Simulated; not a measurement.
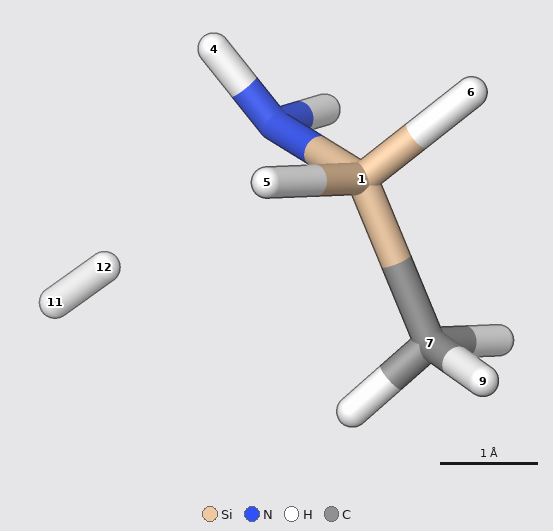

The starting structure (stick view, seen at a tilt; atoms are numbered from 1 in the order of the input). Bond lengths as drawn: C–H 1.10 Å, C–Si 1.89 Å, H–H 0.76 Å, H–N 1.02 Å, H–Si 1.50 to 1.52 Å and N–Si 1.76 Å.

## Nudged elastic band, with input and output: CH$_{9}$NSi

System: CH$_{9}$NSi.
Method: RKS PBE/6-31G*.

One setting was made poor on purpose. It belongs to a series of runs on one base structure; here: band between the two ends. Figures and captions count atoms from 1; the log counts them from 0 in places.

### Input file
```yaml
crystal:
  periodic: [false, false, false]
  atoms:
    - { symbol: Si, position_ang: [-0.410662, 0.30623, 0.021158] }
    - { symbol: "N", position_ang: [0.214208, -0.120174, 1.608894] }
    - { symbol: H, position_ang: [-0.462813, -0.431301, 2.309796] }
    - { symbol: H, position_ang: [0.855747, 0.547142, 2.041867] }
    - { symbol: H, position_ang: [0.774311, 0.814463, -0.751597] }
    - { symbol: H, position_ang: [-1.45092, 1.407509, 0.001301] }
    - { symbol: C, position_ang: [-1.160372, -1.225566, -0.783233] }
    - { symbol: H, position_ang: [-2.015351, -1.610052, -0.198879] }
    - { symbol: H, position_ang: [-1.530366, -0.992432, -1.797471] }
    - { symbol: H, position_ang: [-0.410858, -2.031437, -0.861507] }
    - { symbol: H, position_ang: [2.157149, -2.787719, 2.209326] }
    - { symbol: H, position_ang: [1.729826, -2.198864, 2.004748] }
basis:
  gaussian: { orbitals: "6-31G*" }
hamiltonian:
  xc: pbe
neb:
  order_check: false
  images: 2
  f_tol: 0.03
  max_iterations: 60
  climbing: false
  final_atoms:
    - { symbol: Si, position_ang: [0.51469531, -0.1537819, -0.698907] }
    - { symbol: "N", position_ang: [-0.16458312, -0.80271118, 2.64861433] }
    - { symbol: H, position_ang: [-0.63230281, -1.28302523, 3.42715328] }
    - { symbol: H, position_ang: [-0.1534124, 0.19199444, 2.90392951] }
    - { symbol: H, position_ang: [0.99342492, 0.20487704, -2.08214607] }
    - { symbol: H, position_ang: [0.24375971, 1.14004004, 0.01708518] }
    - { symbol: C, position_ang: [-1.01732697, -1.25424232, -0.76934892] }
    - { symbol: H, position_ang: [-1.32341516, -1.4765877, 0.2661232] }
    - { symbol: H, position_ang: [-1.84725419, -0.75022152, -1.29271764] }
    - { symbol: H, position_ang: [-0.80423412, -2.20104258, -1.29366165] }
    - { symbol: H, position_ang: [1.6632759, -0.83498843, -0.00712425] }
    - { symbol: H, position_ang: [0.81727192, -1.10251167, 2.68540303] }
  initial_path:
    images:
      - { positions_ang: [[-0.410662, 0.30623, 0.021158], [0.214208, -0.120174, 1.608894], [-0.462813, -0.431301, 2.309796], [0.855747, 0.547142, 2.041867], [0.774311, 0.814463, -0.751597], [-1.45092, 1.407509, 0.001301], [-1.160372, -1.225566, -0.783233], [-2.015351, -1.610052, -0.198879], [-1.530366, -0.992432, -1.797471], [-0.410858, -2.031437, -0.861507], [2.157149, -2.787719, 2.209326], [1.729826, -2.198864, 2.004748]] }
      - { positions_ang: [[-0.1681526, 0.12622636, 0.03620437], [0.14309258, -0.12058796, 2.0046463], [-0.6373771, -0.44342056, 2.61719789], [0.96202641, 0.26984046, 2.47307074], [1.1191702, 0.33983039, -0.60781634], [-1.00905498, 1.29839573, -0.20232353], [-1.01548577, -1.38194091, -0.67903388], [-1.58643033, -1.8987924, 0.0767393], [-1.68336853, -1.08472985, -1.46753535], [-0.29043299, -2.07485082, -1.08172388], [1.34108317, -1.84528344, 1.02239465], [1.11482895, -1.506888, 1.61258271]] }
      - { positions_ang: [[0.14029983, -0.02711094, -0.20381729], [0.01682888, -0.34810036, 2.35121975], [-0.6938737, -0.72732863, 2.98965031], [0.62563994, 0.15145793, 2.76042491], [1.19220817, 0.13663507, -1.0513327], [-0.44416174, 1.20923941, -0.19706213], [-0.96780409, -1.39149968, -0.67440585], [-1.35578505, -1.8543043, 0.23174004], [-1.78899793, -1.00399302, -1.29928423], [-0.42155836, -2.13138602, -1.22577543], [1.1764588, -1.19437325, 0.2835779], [0.81064426, -1.14143722, 1.83946772]] }
      - { positions_ang: [[0.51469531, -0.1537819, -0.698907], [-0.16458312, -0.80271118, 2.64861433], [-0.63230281, -1.28302523, 3.42715328], [-0.1534124, 0.19199444, 2.90392951], [0.99342492, 0.20487704, -2.08214607], [0.24375971, 1.14004004, 0.01708518], [-1.01732697, -1.25424232, -0.76934892], [-1.32341516, -1.4765877, 0.2661232], [-1.84725419, -0.75022152, -1.29271764], [-0.80423412, -2.20104258, -1.29366165], [1.6632759, -0.83498843, -0.00712425], [0.81727192, -1.10251167, 2.68540303]] }
```

Run as:
```bash
dft run input.yaml --threads 1 --pin off --max-ram 2048MiB --backend cpu --events-out ev --progress --plain --runs-dir out
```

### The program's output
```
Engine: dft, x86_64-unknown-linux-gnu
Functional definition: PBE
  parameter kappa = 0.804
  parameter beta = 0.06672455060314922
  exchange = pbe_x(kappa = kappa, mu = beta*pi^2/3)
  correlation = pbe_c(beta = beta)
965 factors; their error is unknown
mean field evaluation 1: about -10531.1940 eV, gradient 7.4e1 eV
mean field evaluation 2: about -10503.4902 eV, gradient 1.2e2 eV
mean field evaluation 4: about -10542.6228 eV, gradient 1.0e1 eV
mean field evaluation 8: about -10542.8582 eV, gradient 2.4e-1 eV
mean field evaluation 16: about -10542.7965 eV, gradient 2.2e-4 eV
mean field -10542.79645166 eV, -387.4406234345 hartree, gradient 5.3e-5 eV, S^2 0.000000; 0 other end points of the search recorded, 0 dependent functions left out
the calculation of the forces begins
reference -10542.79648478 eV, -387.4406246514 hartree; 18, 18 occupied and 49, 49 virtual orbitals, 965 factors
965 factors; their error is unknown
mean field evaluation 32: about -10542.6606 eV, gradient 3.4e-4 eV
mean field -10542.66063609 eV, -387.4356323042 hartree, gradient 5.7e-6 eV, S^2 0.000000; 0 other end points of the search recorded, 0 dependent functions left out
[... from here on the field's lines of each further geometry are left out, up to the last ...]
NEB iter   1: max|band force component| = 7.493e0 eV/Å  barrier→ = 3.4556 eV  barrier← = 3.3198 eV  Δτ_max = 0.2000 Å  (103 SCF iters)
NEB iter   2: max|band force component| = 2.317e0 eV/Å  barrier→ = 1.3301 eV  barrier← = 1.1943 eV  Δτ_max = 0.1997 Å  (52 SCF iters)
NEB iter   3: max|band force component| = 7.024e-1 eV/Å  barrier→ = 0.8263 eV  barrier← = 0.6905 eV  Δτ_max = 0.1973 Å  (53 SCF iters)
NEB iter   4: max|band force component| = 6.363e-1 eV/Å  barrier→ = 0.6625 eV  barrier← = 0.5267 eV  Δτ_max = 0.1948 Å  (52 SCF iters)
NEB iter   5: max|band force component| = 4.269e-1 eV/Å  barrier→ = 0.4986 eV  barrier← = 0.3628 eV  Δτ_max = 0.1968 Å  (53 SCF iters)
NEB iter   6: max|band force component| = 6.083e-1 eV/Å  barrier→ = 0.5233 eV  barrier← = 0.3874 eV  Δτ_max = 0.0987 Å  (53 SCF iters)
NEB iter   7: max|band force component| = 8.544e-1 eV/Å  barrier→ = 0.5093 eV  barrier← = 0.3735 eV  Δτ_max = 0.0488 Å  (53 SCF iters)
NEB iter   8: max|band force component| = 6.379e-1 eV/Å  barrier→ = 0.4988 eV  barrier← = 0.3630 eV  Δτ_max = 0.0488 Å  (54 SCF iters)
NEB iter   9: max|band force component| = 7.867e-2 eV/Å  barrier→ = 0.4770 eV  barrier← = 0.3412 eV  Δτ_max = 0.0974 Å  (54 SCF iters)
NEB iter  10: max|band force component| = 1.446e-1 eV/Å  barrier→ = 0.4528 eV  barrier← = 0.3170 eV  Δτ_max = 0.0487 Å  (53 SCF iters)
NEB iter  11: max|band force component| = 1.258e-1 eV/Å  barrier→ = 0.4359 eV  barrier← = 0.3001 eV  Δτ_max = 0.0488 Å  (53 SCF iters)
NEB iter  12: max|band force component| = 1.128e-1 eV/Å  barrier→ = 0.4221 eV  barrier← = 0.2863 eV  Δτ_max = 0.0488 Å  (54 SCF iters)
NEB iter  13: max|band force component| = 1.068e-1 eV/Å  barrier→ = 0.4095 eV  barrier← = 0.2736 eV  Δτ_max = 0.0977 Å  (54 SCF iters)
NEB iter  14: max|band force component| = 1.216e-1 eV/Å  barrier→ = 0.3910 eV  barrier← = 0.2552 eV  Δτ_max = 0.0488 Å  (52 SCF iters)
NEB iter  15: max|band force component| = 1.136e-1 eV/Å  barrier→ = 0.3876 eV  barrier← = 0.2518 eV  Δτ_max = 0.0488 Å  (54 SCF iters)
NEB iter  16: max|band force component| = 1.084e-1 eV/Å  barrier→ = 0.3791 eV  barrier← = 0.2433 eV  Δτ_max = 0.0488 Å  (54 SCF iters)
NEB iter  17: max|band force component| = 1.180e-1 eV/Å  barrier→ = 0.3788 eV  barrier← = 0.2430 eV  Δτ_max = 0.0488 Å  (53 SCF iters)
NEB iter  18: max|band force component| = 1.223e-1 eV/Å  barrier→ = 0.3729 eV  barrier← = 0.2371 eV  Δτ_max = 0.0976 Å  (54 SCF iters)
NEB iter  19: max|band force component| = 1.166e-1 eV/Å  barrier→ = 0.3554 eV  barrier← = 0.2196 eV  Δτ_max = 0.1946 Å  (53 SCF iters)
NEB iter  20: max|band force component| = 1.110e-1 eV/Å  barrier→ = 0.3190 eV  barrier← = 0.1832 eV  Δτ_max = 0.1943 Å  (52 SCF iters)
NEB iter  21: max|band force component| = 1.965e-1 eV/Å  barrier→ = 0.2882 eV  barrier← = 0.1524 eV  Δτ_max = 0.0979 Å  (52 SCF iters)
NEB iter  22: max|band force component| = 1.793e-1 eV/Å  barrier→ = 0.2735 eV  barrier← = 0.1377 eV  Δτ_max = 0.0974 Å  (52 SCF iters)
NEB iter  23: max|band force component| = 1.405e-1 eV/Å  barrier→ = 0.2571 eV  barrier← = 0.1212 eV  Δτ_max = 0.0940 Å  (53 SCF iters)
NEB iter  24: max|band force component| = 5.324e-2 eV/Å  barrier→ = 0.2352 eV  barrier← = 0.0993 eV  Δτ_max = 0.0551 Å  (52 SCF iters)
the calculation of the forces begins
reference -10542.58851339 eV, -387.4329818439 hartree; 18, 18 occupied and 49, 49 virtual orbitals, 965 factors
965 factors; their error is unknown
mean field -10542.56634134 eV, -387.4321670361 hartree, gradient 9.9e-6 eV, S^2 0.000000; 1 other end points of the search recorded, 0 dependent functions left out
the calculation of the forces begins
reference -10542.56637192 eV, -387.4321681600 hartree; 18, 18 occupied and 49, 49 virtual orbitals, 965 factors
NEB iter  25: max|band force component| = 2.801e-2 eV/Å  barrier→ = 0.2301 eV  barrier← = 0.0943 eV  Δτ_max = 0.0000 Å  (106 SCF iters)
```

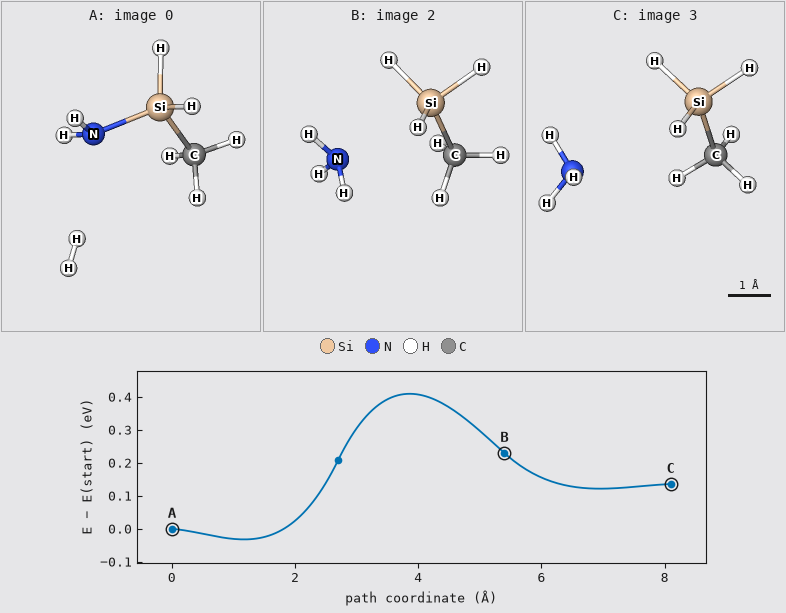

Images of the last band (counted from 0; ball-and-stick, seen at a tilt) above the energy along the path; the line is a cubic interpolation that uses the forces. The highest image is number 2, 0.230 eV above the start and 0.094 eV above the end; the end lies 0.136 eV above the start. The path is 8.10 Å long. The band converged in 25 iterations.

```
Total energy: -10542.56637192 eV, -387.4321681600 hartree
Atom 0 at     0.300759     0.005845    -0.305791 Å, force     0.035429    -0.030088    -0.068173 eV/Å
Atom 1 at     0.137212    -0.769034     2.171602 Å, force    -0.014271    -0.031381     0.031953 eV/Å
Atom 2 at    -0.727967    -1.006680     2.669293 Å, force     0.012654    -0.045176     0.044701 eV/Å
Atom 3 at     0.590444    -0.015754     2.699899 Å, force     0.001520    -0.013746     0.036616 eV/Å
Atom 4 at     0.618228     0.544568    -1.686397 Å, force    -0.035480     0.023384    -0.117253 eV/Å
Atom 5 at    -0.201594     1.230263     0.406173 Å, force     0.073490    -0.009375     0.034279 eV/Å
Atom 6 at    -1.005385    -1.357330    -0.585295 Å, force     0.040643     0.025788    -0.003476 eV/Å
Atom 7 at    -2.007238    -1.003377    -0.286254 Å, force     0.032166     0.006930     0.002530 eV/Å
Atom 8 at    -1.050131    -1.628976    -1.652606 Å, force    -0.004784    -0.023562     0.004606 eV/Å
Atom 9 at    -0.784481    -2.264952    -0.000815 Å, force    -0.003821     0.006774    -0.010468 eV/Å
Atom 10 at     1.656891    -0.475306     0.153068 Å, force    -0.056736     0.086043    -0.063786 eV/Å
Atom 11 at     0.763160    -1.581467     2.221525 Å, force    -0.080810     0.004409     0.108472 eV/Å
Dipole moment:    -0.094240    -0.319671     0.724587 e Å
this run last wrote the band of iteration 25 to [file]
```

### The last band as extended XYZ (Å, eV, eV/Å)
```
12
Properties=species:S:1:pos:R:3:forces:R:3 image=0 energy=-10542.79645
Si   -0.4107    0.3062    0.0212    0.0105   0.0199   0.0049
N     0.2142   -0.1202    1.6089   -0.0232  -0.0080  -0.0022
H    -0.4628   -0.4313    2.3098    0.0113   0.0068  -0.0106
H     0.8557    0.5471    2.0419    0.0040   0.0050  -0.0004
H     0.7743    0.8145   -0.7516   -0.0139  -0.0054   0.0077
H    -1.4509    1.4075    0.0013    0.0146  -0.0188   0.0013
C    -1.1604   -1.2256   -0.7832   -0.0099  -0.0235  -0.0168
H    -2.0154   -1.6101   -0.1989    0.0186   0.0062  -0.0144
H    -1.5304   -0.9924   -1.7975    0.0075  -0.0051   0.0260
H    -0.4109   -2.0314   -0.8615   -0.0200   0.0236   0.0029
H     2.1571   -2.7877    2.2093   -0.0189   0.0267  -0.0085
H     1.7298   -2.1989    2.0047    0.0195  -0.0274   0.0101
12
Properties=species:S:1:pos:R:3:forces:R:3 image=1 energy=-10542.58848
Si   -0.2037    0.0890    0.1792   -0.1128   0.0163   0.1272
N     0.0218   -0.3595    1.8750   -0.0259   0.0896  -0.0831
H    -0.8164   -0.6808    2.3661   -0.0069   0.0512  -0.0612
H     0.5497    0.2621    2.4910   -0.0139   0.0541  -0.0492
H     1.0938    0.2028   -0.5728    0.0901  -0.0567   0.2451
H    -0.8456    1.4380    0.0004   -0.1581   0.0441  -0.0763
C    -1.2331   -1.3091   -0.5609   -0.0377   0.0317   0.0152
H    -2.3000   -1.1997   -0.3104   -0.0679  -0.0534  -0.0090
H    -1.1403   -1.3646   -1.6576   -0.0170   0.0522  -0.0079
H    -0.8725   -2.2639   -0.1411   -0.0193  -0.0068  -0.0336
H     2.2853   -1.5585    0.7968    0.1432  -0.2234   0.1273
H     1.7507   -1.5779    1.3387    0.2263   0.0011  -0.1944
12
Properties=species:S:1:pos:R:3:forces:R:3 image=2 energy=-10542.56634
Si    0.3008    0.0058   -0.3058    0.0354  -0.0301  -0.0682
N     0.1372   -0.7690    2.1716   -0.0143  -0.0314   0.0320
H    -0.7280   -1.0067    2.6693    0.0127  -0.0452   0.0447
H     0.5904   -0.0158    2.6999    0.0015  -0.0137   0.0366
H     0.6182    0.5446   -1.6864   -0.0355   0.0234  -0.1173
H    -0.2016    1.2303    0.4062    0.0735  -0.0094   0.0343
C    -1.0054   -1.3573   -0.5853    0.0406   0.0258  -0.0035
H    -2.0072   -1.0034   -0.2863    0.0322   0.0069   0.0025
H    -1.0501   -1.6290   -1.6526   -0.0048  -0.0236   0.0046
H    -0.7845   -2.2650   -0.0008   -0.0038   0.0068  -0.0105
H     1.6569   -0.4753    0.1531   -0.0567   0.0860  -0.0638
H     0.7632   -1.5815    2.2215   -0.0808   0.0044   0.1085
12
Properties=species:S:1:pos:R:3:forces:R:3 image=3 energy=-10542.66064
Si    0.5147   -0.1538   -0.6989    0.0033   0.0055   0.0042
N    -0.1646   -0.8027    2.6486    0.0113   0.0063   0.0085
H    -0.6323   -1.2830    3.4272    0.0123   0.0001  -0.0063
H    -0.1534    0.1920    2.9039   -0.0006  -0.0073  -0.0060
H     0.9934    0.2049   -2.0821   -0.0031  -0.0024   0.0062
H     0.2438    1.1400    0.0171    0.0012  -0.0026  -0.0025
C    -1.0173   -1.2542   -0.7693   -0.0024  -0.0063  -0.0022
H    -1.3234   -1.4766    0.2661    0.0019   0.0036  -0.0106
H    -1.8473   -0.7502   -1.2927    0.0045  -0.0053   0.0061
H    -0.8042   -2.2010   -1.2937   -0.0045   0.0061   0.0010
H     1.6633   -0.8350   -0.0071    0.0000   0.0004  -0.0046
H     0.8173   -1.1025    2.6854   -0.0239   0.0018   0.0063
```

### Results in brief

```tsv
quantity	value
outcome	converged
highest image above the start	0.230 eV
highest image above the end	0.094 eV
hardware	1 thread of Intel Xeon (Sapphire Rapids), 16 GiB of memory available, shared host
wall time	75 s
peak memory	0.13 GiB
```

### Remarks

A deliberately poor setting: few images. Whether the highest image is a saddle point, and of what order, was not checked.
